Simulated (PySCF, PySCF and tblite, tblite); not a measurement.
# diethyl ether (C4H10O): conformers and averaged spectra

Which conformers does diethyl ether (C4H10O) (`CCOCC`) populate, and what do their averaged NMR parameters look like?

Computed with tblite 0.8.0 (tight binding) and PySCF 2.14.0 (DFT, with response routines of our own); each step states its level. Atoms count from 0 throughout.

### Step 1. The molecule as given

15 atoms, charge 0, multiplicity 1; geometry from: MMFF94s geometry.

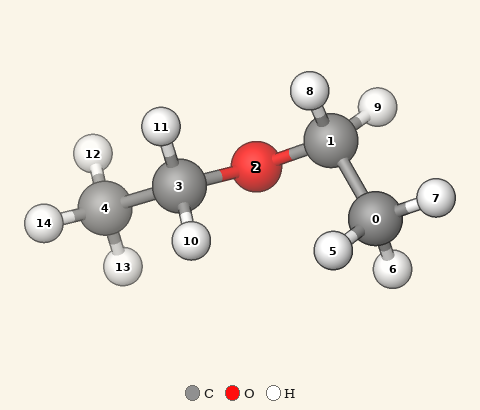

The starting geometry (carbon grey, oxygen red, hydrogen white), atoms numbered.

### Step 2. GFN2-xTB relaxation, conformer 1

What the job is given:

```
{"job": {"xc": "GFN2-xTB", "basis": "xTB", "kind": "relax"}, "charge": 0, "multiplicity": 1}
C     -1.986400     0.204800    -0.711000
C     -1.205800    -0.833400     0.042600
O      0.201500    -0.757500    -0.235800
C      0.856100     0.295000     0.463300
C      2.332100     0.227200     0.138200
H     -1.755300     1.218100    -0.374300
H     -1.765300     0.165000    -1.783500
H     -3.062700     0.057300    -0.566700
H     -1.371600    -0.767500     1.132600
H     -1.535900    -1.833600    -0.260400
H      0.450300     1.260500     0.180200
H      0.717100     0.144000     1.551400
H      2.748400    -0.743700     0.412500
H      2.489400     0.351600    -0.949300
H      2.883400     1.020100     0.659400
```

Run with:

```console
$ OMP_NUM_THREADS=1 python ens_run.py task.json out
```

This one command runs the whole study; its stages follow in the order run.

Standard output:

```text
step      E/eV     max force
  0    -482.14150    1.045
  1    -482.17972    0.274
  2    -482.18379    0.251
  3    -482.18822    0.188
  4    -482.19111    0.133
  5    -482.19250    0.070
  6    -482.19313    0.057
  7    -482.19361    0.054
  8    -482.19399    0.054
  9    -482.19424    0.039
 10    -482.19424    0.039
 11    -482.19435    0.028
 12    -482.19458    0.027
 13    -482.19466    0.030
 14    -482.19488    0.032
 15    -482.19502    0.032
 16    -482.19517    0.034
 17    -482.19530    0.032
 18    -482.19540    0.029
 19    -482.19549    0.026
 20    -482.19556    0.020
 21    -482.19564    0.022
 22    -482.19570    0.022
 23    -482.19575    0.021
 24    -482.19578    0.020
 25    -482.19582    0.023
 26    -482.19589    0.026
 27    -482.19597    0.027
 28    -482.19602    0.020
 29    -482.19606    0.015
 30    -482.19609    0.019
 31    -482.19614    0.026
 32    -482.19619    0.025
 33    -482.19623    0.018
 34    -482.19627    0.023
 35    -482.19632    0.028
 36    -482.19642    0.034
 37    -482.19656    0.040
 38    -482.19670    0.034
 39    -482.19681    0.026
 40    -482.19689    0.024
 41    -482.19699    0.034
 42    -482.19713    0.035
 43    -482.19725    0.026
 44    -482.19734    0.027
 45    -482.19744    0.026
 46    -482.19755    0.038
 47    -482.19772    0.039
 48    -482.19789    0.036
 49    -482.19803    0.032
 50    -482.19812    0.022
 51    -482.19818    0.021
 52    -482.19824    0.018
 53    -482.19828    0.018
 54    -482.19832    0.016
 55    -482.19835    0.014
 56    -482.19840    0.019
 57    -482.19847    0.025
 58    -482.19856    0.024
 59    -482.19866    0.025
 60    -482.19877    0.027
 61    -482.19892    0.032
 62    -482.19911    0.037
 63    -482.19929    0.034
 64    -482.19941    0.021
 65    -482.19948    0.025
 66    -482.19954    0.021
 67    -482.19958    0.025
 68    -482.19963    0.016
 69    -482.19969    0.013
 70    -482.19971    0.014
 71    -482.19973    0.010
 72    -482.19974    0.009
 73    -482.19975    0.007
 74    -482.19976    0.006
 75    -482.19977    0.007
 76    -482.19977    0.007
 77    -482.19978    0.009
 78    -482.19980    0.010
 79    -482.19981    0.011
 80    -482.19983    0.013
 81    -482.19986    0.015
 82    -482.19990    0.015
 83    -482.19994    0.012
 84    -482.19996    0.010
 85    -482.19998    0.010
 86    -482.19999    0.010
 87    -482.20000    0.007
 88    -482.20001    0.004
 89    -482.20001    0.003
```

Gain 0.059 eV; displacement 0.15 Å root mean square.

GFN2-xTB relaxation, conformer 2:

What the job is given:

```
{"job": {"xc": "GFN2-xTB", "basis": "xTB", "kind": "relax"}, "charge": 0, "multiplicity": 1}
C      2.424000    -0.022900    -0.305800
C      1.115000     0.385800     0.361800
O      0.044300    -0.188100    -0.356700
C     -1.224400     0.158300     0.210200
C     -2.319900    -0.487300    -0.606400
H      2.429800     0.332700    -1.343900
H      3.278000     0.397400     0.221800
H      2.517600    -1.105600    -0.334100
H      1.111300     0.004600     1.402500
H      1.024400     1.471800     0.388000
H     -1.273600    -0.227700     1.244700
H     -1.352100     1.236000     0.230300
H     -2.201400    -1.571900    -0.635400
H     -3.301400    -0.253900    -0.206600
H     -2.276100    -0.121000    -1.646300
```

Standard output:

```text
step      E/eV     max force
  0    -482.16461    0.931
  1    -482.19301    0.186
  2    -482.19478    0.099
  3    -482.19587    0.057
  4    -482.19657    0.061
  5    -482.19698    0.045
  6    -482.19722    0.036
  7    -482.19722    0.036
  8    -482.19730    0.024
  9    -482.19746    0.020
 10    -482.19751    0.020
 11    -482.19760    0.022
 12    -482.19767    0.020
 13    -482.19774    0.018
 14    -482.19779    0.021
 15    -482.19783    0.021
 16    -482.19787    0.018
 17    -482.19791    0.016
 18    -482.19795    0.021
 19    -482.19798    0.019
 20    -482.19801    0.013
 21    -482.19805    0.016
 22    -482.19808    0.019
 23    -482.19811    0.017
 24    -482.19814    0.013
 25    -482.19816    0.014
 26    -482.19819    0.015
 27    -482.19823    0.019
 28    -482.19826    0.014
 29    -482.19827    0.008
 30    -482.19828    0.007
 31    -482.19828    0.004
 32    -482.19828    0.003
```

The energy fell by 0.034 eV, and the atoms moved 0.02 Å (root mean square).

**GFN2-xTB relaxation, conformer 3**

What the job is given:

```
{"job": {"xc": "GFN2-xTB", "basis": "xTB", "kind": "relax"}, "charge": 0, "multiplicity": 1}
C     -2.101800    -0.289000    -0.122100
C     -0.756100    -0.924100    -0.344900
O      0.112800    -0.068400    -1.077300
C      0.797300     0.906000    -0.300300
C      2.074300     0.305200     0.285100
H     -2.037100     0.616600     0.488200
H     -2.547700     0.017300    -1.082500
H     -2.786200    -0.977300     0.380100
H     -0.291500    -1.221600     0.618800
H     -0.884400    -1.841400    -0.923300
H      1.055600     1.726800    -0.958300
H      0.157100     1.298400     0.503700
H      2.644600     1.071000     0.821500
H      1.864900    -0.512600     0.968200
H      2.693900    -0.098900    -0.520700
```

Standard output:

```text
step      E/eV     max force
  0    -482.14044    1.086
  1    -482.16504    0.256
  2    -482.16920    0.230
  3    -482.17623    0.156
  4    -482.17877    0.110
  5    -482.18027    0.068
  6    -482.18100    0.065
  7    -482.18166    0.057
  8    -482.18211    0.052
  9    -482.18248    0.052
 10    -482.18285    0.061
 11    -482.18333    0.055
 12    -482.18389    0.056
 13    -482.18439    0.054
 14    -482.18471    0.036
 15    -482.18471    0.036
 16    -482.18482    0.033
 17    -482.18502    0.021
 18    -482.18507    0.023
 19    -482.18516    0.017
 20    -482.18520    0.013
 21    -482.18524    0.016
 22    -482.18528    0.017
 23    -482.18532    0.017
 24    -482.18536    0.013
 25    -482.18539    0.015
 26    -482.18543    0.015
 27    -482.18547    0.015
 28    -482.18551    0.017
 29    -482.18555    0.021
 30    -482.18559    0.022
 31    -482.18564    0.020
 32    -482.18570    0.018
 33    -482.18575    0.017
 34    -482.18580    0.017
 35    -482.18586    0.020
 36    -482.18592    0.020
 37    -482.18597    0.015
 38    -482.18601    0.017
 39    -482.18607    0.023
 40    -482.18616    0.027
 41    -482.18628    0.031
 42    -482.18643    0.046
 43    -482.18661    0.050
 44    -482.18683    0.043
 45    -482.18707    0.045
 46    -482.18731    0.041
 47    -482.18750    0.031
 48    -482.18764    0.024
 49    -482.18774    0.023
 50    -482.18784    0.024
 51    -482.18795    0.029
 52    -482.18806    0.033
 53    -482.18816    0.031
 54    -482.18825    0.023
 55    -482.18834    0.020
 56    -482.18844    0.017
 57    -482.18850    0.014
 58    -482.18854    0.013
 59    -482.18855    0.013
 60    -482.18856    0.010
 61    -482.18857    0.008
 62    -482.18860    0.011
 63    -482.18860    0.012
 64    -482.18863    0.016
 65    -482.18866    0.019
 66    -482.18872    0.020
 67    -482.18881    0.024
 68    -482.18890    0.026
 69    -482.18898    0.025
 70    -482.18904    0.023
 71    -482.18912    0.023
 72    -482.18919    0.037
 73    -482.18928    0.023
 74    -482.18935    0.020
 75    -482.18941    0.016
 76    -482.18945    0.015
 77    -482.18949    0.012
 78    -482.18950    0.010
 79    -482.18951    0.012
 80    -482.18952    0.009
 81    -482.18955    0.008
 82    -482.18957    0.011
 83    -482.18959    0.014
 84    -482.18960    0.011
 85    -482.18962    0.010
 86    -482.18964    0.010
 87    -482.18966    0.016
 88    -482.18969    0.016
 89    -482.18971    0.028
 90    -482.18976    0.018
 91    -482.18980    0.018
 92    -482.18985    0.016
 93    -482.18990    0.016
 94    -482.18991    0.016
 95    -482.18991    0.029
 96    -482.18995    0.009
 97    -482.18996    0.007
 98    -482.18998    0.009
 99    -482.18998    0.006
100    -482.18998    0.005
101    -482.18999    0.004
```

Gain 0.050 eV; displacement 0.39 Å root mean square.

### Step 3. Shieldings, conformer 1: mPW1PW91/pcSseg-1 in chloroform

What the job is given:

```
{"job": {"xc": "mPW1PW91", "basis": "pcSseg-1", "solvent": "chloroform", "kind": "nmr", "pop": true}, "charge": 0, "multiplicity": 1}
C     -2.031951     0.228480    -0.637394
C     -1.165671    -0.856071     0.002539
O      0.209018    -0.735657    -0.273620
C      0.855796     0.340747     0.371147
C      2.355713     0.186673     0.172279
H     -1.845761     1.198698    -0.183089
H     -1.817226     0.292490    -1.701225
H     -3.081158    -0.019814    -0.502581
H     -1.330630    -0.866111     1.092061
H     -1.443031    -1.833571    -0.401423
H      0.521402     1.301538    -0.047454
H      0.609975     0.332697     1.445556
H      2.690750    -0.755718     0.596657
H      2.586741     0.187663    -0.889167
H      2.881621     1.005946     0.654925
```

Standard output:

```text
coarse grid: 11632 points
cycle   1  E = -233.4667907030  dE =  3.426e-01  |g| = 5.816e-01  |ddm| = 3.097e+00
cycle   2  E = -233.4201834605  dE =  4.661e-02  |g| = 7.822e-01  |ddm| = 1.096e+00
cycle   3  E = -233.5336693156  dE = -1.135e-01  |g| = 8.368e-02  |ddm| = 6.976e-01
cycle   4  E = -233.5348814321  dE = -1.212e-03  |g| = 2.800e-02  |ddm| = 6.515e-02
cycle   5  E = -233.5350593403  dE = -1.779e-04  |g| = 3.164e-03  |ddm| = 2.099e-02
cycle   6  E = -233.5350612855  dE = -1.945e-06  |g| = 5.531e-04  |ddm| = 2.367e-03
final grid: 109760 points
cycle   7  E = -233.5786801541  dE = -3.285e-05  |g| = 8.553e-03  |ddm| = 2.126e-02
cycle   8  E = -233.5786682704  dE =  1.188e-05  |g| = 1.192e-02  |ddm| = 1.201e-02
cycle   9  E = -233.5786943459  dE = -2.608e-05  |g| = 9.756e-04  |ddm| = 7.277e-03
cycle  10  E = -233.5786945479  dE = -2.020e-07  |g| = 1.034e-04  |ddm| = 8.740e-04
cycle  11  E = -233.5786945504  dE = -2.485e-09  |g| = 2.004e-05  |ddm| = 1.039e-04
cycle  12  E = -233.5786945505  dE = -7.896e-11  |g| = 7.764e-06  |ddm| = 2.127e-05
converged SCF energy = -233.5786945505

GIAO shielding tensors (ppm)
atom      isotropic    diamagn.    paramagn.     s11        s22        s33       span
  0 C      170.422     249.638     -79.215    151.218    174.510    185.539     34.321
  1 C      115.905     243.625    -127.720     83.935     97.265    166.514     82.579
  2 O      283.443     399.775    -116.333    247.790    282.253    320.285     72.494
  3 C      118.268     247.252    -128.984     83.727    106.212    164.866     81.138
  4 C      168.068     247.068     -79.000    152.927    165.998    185.279     32.352
  5 H       30.034      31.303      -1.269     25.673     29.822     34.606      8.933
  6 H       30.711      30.418       0.294     27.150     28.645     36.339      9.189
  7 H       30.856      28.553       2.303     27.144     27.845     37.579     10.435
  8 H       28.110      30.795      -2.685     23.156     28.535     32.640      9.484
  9 H       27.617      29.811      -2.195     22.226     27.591     33.033     10.807
 10 H       27.751      32.623      -4.872     22.478     29.116     31.657      9.179
 11 H       28.594      31.939      -3.345     24.715     28.292     32.775      8.060
 12 H       30.417      29.443       0.974     26.652     28.550     36.050      9.398
 13 H       30.444      29.810       0.635     26.540     28.784     36.009      9.469
 14 H       30.647      28.314       2.334     26.735     27.813     37.393     10.658
```

Run time: 10 s. Hardware: 1 thread of Arm Neoverse V2, shared host; peak memory 0.72 GiB.

This run: HOMO -7.30 eV, LUMO 1.76 eV; dipole 1.59 D.

### Step 4. Single-point energy, conformer 1: B3LYP/def2-SVP in chloroform

Changed since step 3:

```diff
@@ -1,2 +1,2 @@
-{"job": {"xc": "mPW1PW91", "basis": "pcSseg-1", "solvent": "chloroform", "kind": "nmr", "pop": true}, "charge": 0, "multiplicity": 1}
+{"job": {"xc": "B3LYP", "basis": "def2-SVP", "solvent": "chloroform", "kind": "sp"}, "charge": 0, "multiplicity": 1}
 C     -2.031951     0.228480    -0.637394
```

Standard output:

```text
coarse grid: 11632 points
cycle   1  E = -233.3600831408  dE =  2.940e-01  |g| = 6.105e-01  |ddm| = 3.641e+00
cycle   2  E = -233.2879677532  dE =  7.212e-02  |g| = 8.721e-01  |ddm| = 1.650e+00
cycle   3  E = -233.4380567506  dE = -1.501e-01  |g| = 9.276e-02  |ddm| = 1.076e+00
cycle   4  E = -233.4396527927  dE = -1.596e-03  |g| = 3.194e-02  |ddm| = 9.600e-02
cycle   5  E = -233.4398955285  dE = -2.427e-04  |g| = 3.575e-03  |ddm| = 2.948e-02
cycle   6  E = -233.4398982101  dE = -2.682e-06  |g| = 6.254e-04  |ddm| = 3.487e-03
final grid: 109760 points
cycle   7  E = -233.4907695952  dE = -3.767e-05  |g| = 6.139e-03  |ddm| = 2.310e-02
cycle   8  E = -233.4907637299  dE =  5.865e-06  |g| = 8.190e-03  |ddm| = 1.156e-02
cycle   9  E = -233.4907784969  dE = -1.477e-05  |g| = 8.982e-04  |ddm| = 6.623e-03
cycle  10  E = -233.4907786586  dE = -1.617e-07  |g| = 1.179e-04  |ddm| = 1.042e-03
cycle  11  E = -233.4907786614  dE = -2.783e-09  |g| = 1.875e-05  |ddm| = 1.227e-04
cycle  12  E = -233.4907786615  dE = -6.781e-11  |g| = 8.439e-06  |ddm| = 2.503e-05
converged SCF energy = -233.4907786615
```

Run time: 4 s. Hardware: 1 thread of Arm Neoverse V2, shared host; peak memory 0.65 GiB.

Key values: HOMO -6.86 eV, LUMO 1.73 eV; dipole 1.43 D.

(Part 1 of 3 ends here.)
